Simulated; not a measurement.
**What other settings do to the phonons of CdH2Se2 (built on the sites of a database entry of CdH2O2)**

Which inputs matter for the phonons of CdH2Se2 (built on the sites of a database entry of CdH2O2), and which break the run?

Calculated with an electronic-structure code; DFT PBEsol, scalar-relativistic, plane waves, PAW.

The structure was built from a prototype and need not be the compound's stable phase.

## 1. Starting point

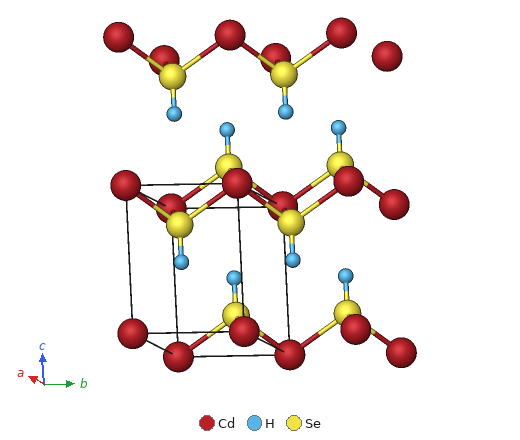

The starting structure, seen from a free direction (cadmium red, hydrogen blue, selenium yellow). 1×2×2 cells are drawn. Bonds to atoms that aren't drawn are left out. Some periodic images of atoms are drawn too.

## 2. Linear response at the zone centre

The cell comes from relaxations at this level that are not shown. The zone centre comes first: it holds the modes that light can see, as far as symmetry allows. The response to a homogeneous field gives the Born charges and the dielectric tensor, and its change with displacement the Raman tensors.

Input file input.yaml:

```yaml
crystal:
  lattice:
    - [4.3232027575, 3.0369e-06, 0.0]
    - [-2.1616040088, 3.7440018952, 0.0]
    - [0.0, 0.0, 5.8999750515]
  atoms:
    - { symbol: Cd, position: [0.0, 0.0, 0.0] }
    - { symbol: H, position: [0.6666666667, 0.3333333333, 0.5300719046] }
    - { symbol: H, position: [0.3333333333, 0.6666666667, 0.4699280954] }
    - { symbol: Se, position: [0.6666666667, 0.3333333333, 0.7823062415] }
    - { symbol: Se, position: [0.3333333333, 0.6666666667, 0.2176937585] }
kpoints:
  mp_grid: { grid: [6, 6, 4] }
hamiltonian:
  xc: pbesol
scf:
  occupations: { method: fixed }
output:
  eigenvalues: true
phonons:
  method: dfpt
  dielectric: true
  rigid_motions: translations
  raman: true
```

The run is started by

```bash
> dft run input.yaml --threads 8 --pin off --max-ram 14336MiB --backend cpu --events-out ev --progress --plain --runs-dir out
```

Numbers of over 12 decimals in the logs are rounded to 6 here.

Output:

```text
Engine: dft, x86_64-unknown-linux-gnu
Pseudopotentials: kind: paw
Pseudopotential: Cd, paw, valence charge 20, recommended cutoff 420 eV (normal), Cd.paw
Pseudopotential: H, paw, valence charge 1, recommended cutoff 420 eV (normal), H.paw
Pseudopotential: Se, paw, valence charge 16, recommended cutoff 420 eV (normal), Se.paw
Functional definition: PBEsol
  exchange = pbesol_x
  correlation = pbesol_c
Crystal: 5 atoms, lattice volume = 95.498 Å³
Basis set: ecut = 420 eV, 1873 PW (Γ), exchange–correlation on 60×60×80 points (8 copies of the dense FFT grid, shifted against one another)
Bands: 33, of which v1, the nominal top of the filled ones, is band 27 counted from 1 (26 counted from 0)
Symmetry: 12 space group operations
k-points: 47 of 144 (irreducible under 2 space group operations, time reversal used)
Non-local potential: Cd, projectors of the file, l = 0: 3, l = 1: 2, l = 2: 2, l = 3: 1
Non-local potential: H, projectors of the file, l = 0: 2, l = 1: 1
Non-local potential: Se, projectors of the file, l = 0: 2, l = 1: 2, l = 2: 3, l = 3: 1
PAW form: soft (Blöchl's): semilocal exchange-correlation on the pseudo side does not see the compensation charge
PAW frozen core: Cd, regenerated for the run's functional, and the local potential with it (the file was generated under x = pbe(κ = 0.804, μ = 0.219515), c = pbe(β = 0.066725))
PAW frozen core: Se, regenerated for the run's functional, and the local potential with it (the file was generated under x = pbe(κ = 0.804, μ = 0.219515), c = pbe(β = 0.066725))
PAW one-centre angular grid: Cd, 590 points (default); XC on 64 Gauss nodes
PAW one-centre angular grid: H, 110 points (default); XC on 64 Gauss nodes
PAW one-centre angular grid: Se, 590 points (default); XC on 64 Gauss nodes
Initial density: superposition of atomic densities (neutral atoms: chi_scale 0, normalization atom), corrected by the library's trained network
Initial wavefunctions: pseudopotential atomic-orbital guess
Functional: x = pbesol(κ = 0.804, μ = 0.123457), c = pbesol(β = 0.046)
SCF iter   1: F=—  HF=-19064.452464 eV  |F-HF|=—  |Δ(HF+E_count)|=         —  Δρ=5.37e-3  dr2=2.35e-2  ethr=1.77e-3  ⟨swp⟩=4.8  Hψ=5125  notcnv=0  defer=176
preconditioner: auto → Resta (q_TF=auto, 2.481 Å⁻¹)  ε∞=3.9  [insulator: Δε(μ)=0.919 eV  Ē_g=11.435 eV  n_scr=22 (ndim 8)  ℏωp=19.4 eV  f_vac=0.141  ε∞_Penn≈3.9]
SCF iter   2: F=—  HF=-19064.446824 eV  |F-HF|=—  |Δ(HF+E_count)|=   5.64e-3  Δρ=2.42e-3  dr2=5.23e-3  ethr=4.36e-5  ⟨swp⟩=2.6  Hψ=2900  notcnv=0  defer=186
SCF iter   3: F=—  HF=-19064.445786 eV  |F-HF|=—  |Δ(HF+E_count)|=   1.04e-3  Δρ=5.11e-4  dr2=3.71e-4  ethr=9.68e-6  ⟨swp⟩=2.0  Hψ=2007  notcnv=0  defer=186
SCF iter   4: F=—  HF=-19064.445824 eV  |F-HF|=—  |Δ(HF+E_count)|=   3.79e-5  Δρ=1.89e-4  dr2=4.27e-5  ethr=6.87e-7  ⟨swp⟩=2.0  Hψ=2177  notcnv=0  defer=186
SCF iter   5: F=—  HF=-19064.445853 eV  |F-HF|=—  |Δ(HF+E_count)|=   2.86e-5  Δρ=5.20e-5  dr2=4.12e-6  ethr=7.90e-8  ⟨swp⟩=2.2  Hψ=2402  notcnv=0  defer=103
SCF iter   6: F=—  HF=-19064.445852 eV  |F-HF|=—  |Δ(HF+E_count)|=   6.30e-7  Δρ=2.50e-5  dr2=6.35e-7  ethr=7.63e-9  ⟨swp⟩=2.0  Hψ=2551  notcnv=0  defer=82
SCF iter   7: F=—  HF=-19064.445853 eV  |F-HF|=—  |Δ(HF+E_count)|=   9.84e-7  Δρ=9.62e-6  dr2=1.00e-7  ethr=1.18e-9  ⟨swp⟩=2.0  Hψ=2692  notcnv=0  defer=82
SCF iter   8: F=—  HF=-19064.445854 eV  |F-HF|=—  |Δ(HF+E_count)|=   3.00e-7  Δρ=2.17e-6  dr2=8.98e-9  ethr=1.86e-10  ⟨swp⟩=2.8  Hψ=2704  notcnv=0  defer=95
SCF iter   9: F=—  HF=-19064.445854 eV  |F-HF|=—  |Δ(HF+E_count)|=   3.57e-8  Δρ=5.24e-7  dr2=6.37e-10  ethr=1.66e-11  ⟨swp⟩=2.0  Hψ=2081  notcnv=0  defer=98
SCF iter  10: F=-19064.445854 eV  HF=-19064.445854 eV  |F-HF|=3.27e-11  |Δ(HF+E_count)|=   1.14e-9  Δρ=2.07e-7  dr2=4.75e-11  ethr=1.00e-12  ⟨swp⟩=12.9  Hψ=9827  notcnv=0
SCF 1 converged in 10 iterations: F = -19064.445854 eV  dr2 = 4.75e-11
  Residual-converged pass: ⟨swp⟩=1.2  Hψ=1753  notcnv=0  max |occ|·‖R‖ = 7.1e-9 eV (tolerance 1.0e-8 eV)  dr2=4.75e-11  dr2_onsite=5.73e-12  max |Δocc| = 0.0e0
  greatest PAW one-centre occupation: 1.000 electrons in one spin orbital (limit 2), on the Cd atom at site 0 (counted from 0), in its partial waves of l = 0
DFPT response loops at Γ: preconditioner auto → Resta (q_TF=auto, 2.481 Å⁻¹)  ε∞=8.1 (no band partly filled); β = 1.00, the filter's whole step (`scf.mixing.beta` (0.50) is not read by the response loops at its default; to damp them type it under 1.00, their step now; it binds the ground state too); Broyden in place of MSR1
── the response to a field inside a basis, on 10×10×6 k-points: an SCF that follows is theirs, and a resumed run solves both again ──
Bands: 28, of which v1, the nominal top of the filled ones, is band 27 counted from 1 (26 counted from 0)
k-points: 165
Initial density: handed on by an earlier stage of this run
Initial wavefunctions: pseudopotential atomic-orbital guess (no wavefunctions were taken with the density)
Eigensolver: Dense (165 Hₖ)
SCF iter   1: F=—  HF=-19064.429745 eV  |F-HF|=—  |Δ(HF+E_count)|=         —  Δρ=1.99e-4  dr2=1.85e-5  ethr=1.00e-1
preconditioner: auto → Resta (q_TF=auto, 2.481 Å⁻¹)  ε∞=5.6  [insulator: Δε(μ)=0.965 eV  Ē_g=9.070 eV  n_scr=22 (ndim 8)  ℏωp=19.4 eV  f_vac=0.132  ε∞_Penn≈5.6]
SCF iter   2: F=—  HF=-19064.429749 eV  |F-HF|=—  |Δ(HF+E_count)|=   4.04e-6  Δρ=1.05e-4  dr2=4.84e-6  ethr=3.43e-8
SCF iter   3: F=—  HF=-19064.429752 eV  |F-HF|=—  |Δ(HF+E_count)|=   2.82e-6  Δρ=2.59e-5  dr2=5.20e-7  ethr=8.96e-9
SCF iter   4: F=—  HF=-19064.429752 eV  |F-HF|=—  |Δ(HF+E_count)|=   2.12e-7  Δρ=7.24e-6  dr2=6.01e-8  ethr=9.64e-10
SCF iter   5: F=—  HF=-19064.429752 eV  |F-HF|=—  |Δ(HF+E_count)|=   5.48e-8  Δρ=2.57e-6  dr2=5.40e-9  ethr=1.11e-10
SCF iter   6: F=—  HF=-19064.429752 eV  |F-HF|=—  |Δ(HF+E_count)|=   4.07e-9  Δρ=7.79e-7  dr2=7.74e-10  ethr=1.00e-11
SCF iter   7: F=-19064.429752 eV  HF=-19064.429752 eV  |F-HF|=1.60e-10  |Δ(HF+E_count)|=   1.05e-9  Δρ=2.34e-7  dr2=6.38e-11  ethr=1.43e-12
SCF 1 converged in 7 iterations: F = -19064.429752 eV  dr2 = 6.38e-11
DFPT response loops at Γ: preconditioner auto → Resta (q_TF=auto, 2.481 Å⁻¹)  ε∞=7.9 (no band partly filled); β = 1.00, the filter's whole step (`scf.mixing.beta` (0.50) is not read by the response loops at its default; to damp them type it under 1.00, their step now; it binds the ground state too); Broyden in place of MSR1
DFPT response loops at Γ: mixed as the last ones told, above
WARN: field response: ε∞ stands inside a basis, on 10×10×6 points; the force constants stand on the 6×6×4 k-mesh, whose period is 9.99 times the interband length at k = (0.0000, 0.0000, 0.0000), direct gap 1.625 eV, under 14: take them and everything formed from them as unconverged, and compare with a denser kpoints.mp_grid
SCF converged after 10 iterations
Free energy (F): -19064.445854 eV
Harris-Foulkes:  -19064.445854 eV  (|F-HF|=3.27e-11)
Internal energy: -19064.445854 eV  (E = F + TS)
E sigma→0 (E₀):  -19064.445854 eV
Fermi energy:    6.113098 eV
--- Per-component energies (eV) ---
  E_band       = -1355.648481
  E_kinetic    = 766.930194
  E_local      = -9749.536529  (includes V_loc(G=0)·N_el)
  E_nonlocal   = -1144.946452
  E_hartree    = 4658.104486
  E_xc         = -398.205058
  E_vxc        = -438.109422  (∫ρ·V_xc dr)
  E_paw        = -7751.171789  (= ΣΔE_a)
  E_vpaw       = -106.192125  (= ΣTr[D̂ρ^β])
  E_aug_tail   = -0.003408  (compensation charges beyond the density's cutoff)
  E_ewald      = -5447.976159
  E_core_change = 2.358861  (= ΣΔE_core)
  E_smearing   = -0.000000  (= −TS)
  E_closure    = -0.000000  (closes the sum)
  Σ components = -19064.445854   (vs F -19064.445854, Δ=0.00e0)
--- Band table (eV; the first three rows and the last of 47) ---
  k-point 0: bands = [... 23 lower, 5.3302, 5.3302, 5.4098, 5.4098, 7.0347, 8.3233, 11.7299, 12.0499, ... 2 higher]
  k-point 1: bands = [... 23 lower, 5.2169, 5.2169, 5.5529, 5.5529, 7.6015, 8.7030, 11.2308, 11.7477, ... 2 higher]
  k-point 2: bands = [... 23 lower, 5.1642, 5.1642, 5.6359, 5.6359, 8.4692, 9.2109, 9.8648, 11.5132, ... 2 higher]
  k-point 46: bands = [... 23 lower, 2.3687, 3.7756, 4.5096, 5.2973, 9.2746, 10.2381, 10.5520, 12.0891, ... 2 higher]
--- Phonons (Γ-DFPT): 6 representative perturbations + reference, on 47 of 144 k-points (Σ response iterations 24) ---
  k mesh reduced under 2 symmetry operations, with k and −k counted as one. Each operation leaves every solved perturbation unchanged. A smaller set is not considered because the run solves the response to a homogeneous field
  ASR residual: 3.362e-5 → 0.000e0 eV/Å²; symmetrization residual: 4.350e-4 eV/Å²
  ASR residual per site (eV/Å²): 3.36e-5 2.90e-5 2.90e-5 1.64e-5 1.64e-5
  Γ frequencies (cm⁻¹): 0.00 0.00 0.00 45.62 45.62 89.27 89.27 114.87 144.33 213.09 213.09 427.13 427.13 2238.64 2241.30
  ε∞ (high-frequency dielectric tensor):
        6.805161     0.000000     0.000000
        0.000000     6.805161     0.000000
        0.000000     0.000000     5.166558
  ε⁰ (static dielectric tensor: ions relaxed, cell fixed):
       39.765067    -0.000000    -0.000000
       -0.000000    39.765067    -0.000000
       -0.000000    -0.000000     6.975433
  ε⁰ − ε∞ (ionic part):
       32.959905    -0.000000    -0.000000
       -0.000000    32.959905    -0.000000
       -0.000000    -0.000000     1.808875
  softest optical mode at Γ: 45.62 cm⁻¹; the repairs (sum rule, projections) moved no ω² at Γ by more than (42.05 cm⁻¹)²
  Born effective charges Z* (e; rows j = field, columns β = displacement):
    site 0:
         2.99171    0.00000    0.00000
         0.00000    2.99171    0.00000
         0.00000    0.00000    1.74188
    site 1:
        -0.09069    0.00000    0.00000
         0.00000   -0.09069    0.00000
         0.00000    0.00000    0.12348
    site 2:
        -0.09069    0.00000    0.00000
         0.00000   -0.09069    0.00000
         0.00000    0.00000    0.12348
    site 3:
        -1.40517   -0.00000   -0.00000
        -0.00000   -1.40517   -0.00000
        -0.00000   -0.00000   -0.99442
    site 4:
        -1.40517   -0.00000   -0.00000
        -0.00000   -1.40517   -0.00000
        -0.00000   -0.00000   -0.99442
  Z* charge neutrality: 1.095e-2 e pre-enforcement
  solved inside a basis spanned on kpoints, on 10×10×6 k-points transformed towards the longest dipole: ε∞ is read to err by 2.4e-2, Z* by 2.6e-2 e (field_mesh: kpoints solves on kpoints); Z* is corrected for what the basis lacks
  Raman tensors (in the event stream and the table raman_tensors.tsv): an entry may err by 2.2e1 Å², one of the second-order susceptibility by 6.8e-19 pm/V (basis, points and sum rule); their sum over the sites missed zero by 5.329e-15 Å² ahead of its enforcement
  optical modes at Γ without the LO–TO term, one row a degenerate level:
      ω (cm⁻¹)  modes    IR ((D/Å)²/amu)  static Raman (Å⁴/amu)  depolarisation
         45.62      2             6.1142                 0.0000               —
         89.27      2             0.0000                23.7736           0.750
        114.87      1             1.0664                 0.0000               —
        144.33      1             0.0000               229.4477           0.018
        213.09      2             0.6198                 0.0000               —
        427.13      2             0.0000               269.6823           0.750
       2238.64      1             0.8320                 0.0000               —
       2241.30      1             0.0000             36029.0371           0.021
  optical modes at Γ + LO–TO along q̂ = [1.0000, 0.0000, 0.0000]:
      ω (cm⁻¹)  modes    IR ((D/Å)²/amu)  static Raman (Å⁴/amu)  depolarisation
         45.62      1             3.0571                 0.0000               —
         89.27      2             0.0000                23.7736           0.750
        108.72      1             2.8557                 0.0000               —
        114.87      1             1.0664                 0.0000               —
        144.33      1             0.0000               229.4477           0.018
        213.09      1             0.3099                 0.0000               —
        216.15      1             0.5113                 0.0000               —
        427.13      2             0.0000               269.6823           0.750
       2238.64      1             0.8320                 0.0000               —
       2241.30      1             0.0000             36029.0371           0.021
  optical modes at Γ + LO–TO along q̂ = [0.0000, 1.0000, 0.0000]:
      ω (cm⁻¹)  modes    IR ((D/Å)²/amu)  static Raman (Å⁴/amu)  depolarisation
         45.62      1             3.0571                 0.0000               —
         89.27      2             0.0000                23.7736           0.750
        108.72      1             2.8557                 0.0000               —
        114.87      1             1.0664                 0.0000               —
        144.33      1             0.0000               229.4477           0.018
        213.09      1             0.3099                 0.0000               —
        216.15      1             0.5113                 0.0000               —
        427.13      2             0.0000               269.6823           0.750
       2238.64      1             0.8320                 0.0000               —
       2241.30      1             0.0000             36029.0371           0.021
  optical modes at Γ + LO–TO along q̂ = [0.0000, 0.0000, 1.0000]:
      ω (cm⁻¹)  modes    IR ((D/Å)²/amu)  static Raman (Å⁴/amu)  depolarisation
         45.62      2             6.1142                 0.0000               —
         89.27      2             0.0000                23.7736           0.750
        133.42      1             1.0649                 0.0000               —
        144.33      1             0.0000               229.4477           0.018
        213.09      2             0.6198                 0.0000               —
        427.13      2             0.0000               269.6823           0.750
       2239.44      1             0.8335                 0.0000               —
       2241.30      1             0.0000             36029.0371           0.021
```

Wall time 2.1 min (8 threads of AMD EPYC 9R45, shared host); peak memory 3.5 GiB; 16 min of CPU time.

Reading the cycles: dr2 is the Hartree energy of the density residual (eV), the measure of convergence; HF is the Harris–Foulkes estimate of the energy, which meets the free energy F at convergence.

Numbers from this step:

| Property | Result |
| --- | --- |
| gap on the k-mesh | 0.9216 eV |
| volume per atom | 19.10 Å³ |
| sum-rule residual before enforcement | 3.36e-5 eV/Å² |
| miss of the charge sum rule | 0.01095 e |
| estimated error of the dielectric tensor | 0.02395 |
| estimated error of the Born charges | 0.02596 e |
| point group | -3m |
| highest optical mode at the zone centre (no LO-TO term) | 2241 cm⁻¹ |
| lowest optical zone-centre mode | 45.62 cm⁻¹ |
| mean high-frequency dielectric constant | 6.259 |
| largest Born charge (third of the trace) | 2.575 e |
| mean static dielectric constant | 28.84 |
| top of the zone-centre spectrum with the field | 2241 cm⁻¹ |

Without the LO-TO term. Patterns of degenerate modes are one choice out of their space. The modes at Γ (shares of kinetic energy by element, %):

```tsv
mode	frequency (cm⁻¹)	symmetry	Cd %	H %	Se %
1	0.0	acoustic	41	1	58
2	0.0	acoustic	41	1	58
3	0.0	acoustic	41	1	58
4	45.6	Eu	41	36	22
5	45.6	Eu	41	36	22
6	89.3	Eg	0	2	98
7	89.3	Eg	0	2	98
8	114.9	A2u	59	0	41
9	144.3	A1g	0	1	99
10	213.1	Eu	18	63	20
11	213.1	Eu	18	63	20
12	427.1	Eg	0	98	2
13	427.1	Eg	0	98	2
14	2238.6	A2u	0	99	1
15	2241.3	A1g	0	99	1
```

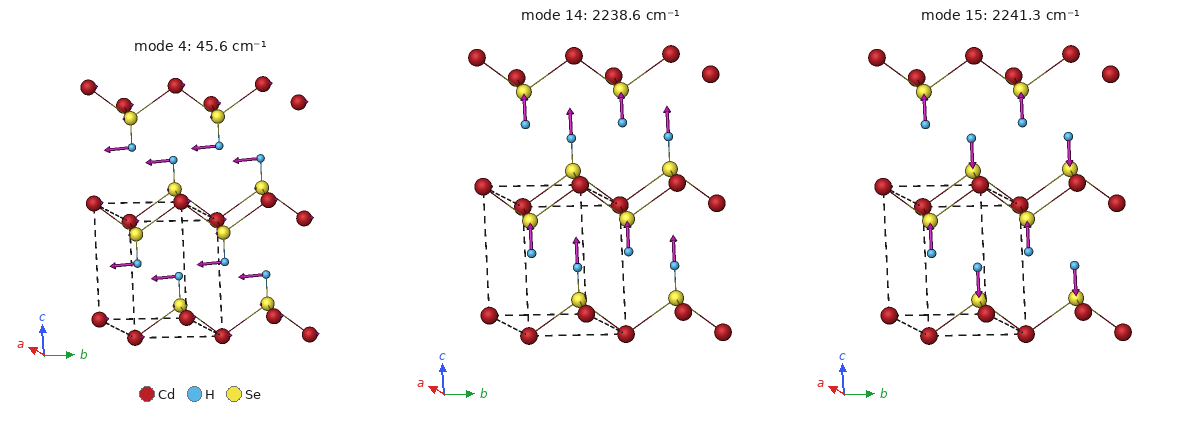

Displacement patterns of modes 4, 14 and 15 at Γ; arrows are exaggerated. Bonds to atoms that aren't drawn are left out. 1×2×2 cells are drawn. Some periodic images of atoms are drawn too.

Before it was imposed, the acoustic sum rule was missed by 3.4e-5 eV/Å² and the charge sum rule by 0.011 e. Small misses are needed for a sound result but don't prove that mesh and cutoff are converged. The lowest optical mode is real, 45.6 cm⁻¹.

The log warns of the k mesh: “the force constants stand on the 6×6×4 k-mesh, whose period is 9.99 times the interband length at k = (0.0000, 0.0000, 0.0000), direct gap 1.625 eV, under 14: take them and everything formed from them as unconverged”.

[end of part 1 of 2]

[Logs are printed without paths, hosts, clocks, repeated set-up lines and the standing remarks that a program may print on its own settings, such as how far it seeks lower states.]

[Hosts, paths, dates, database ids (printed as entryN), source tags and the programs' standing remarks are cut or masked in the printed files.]
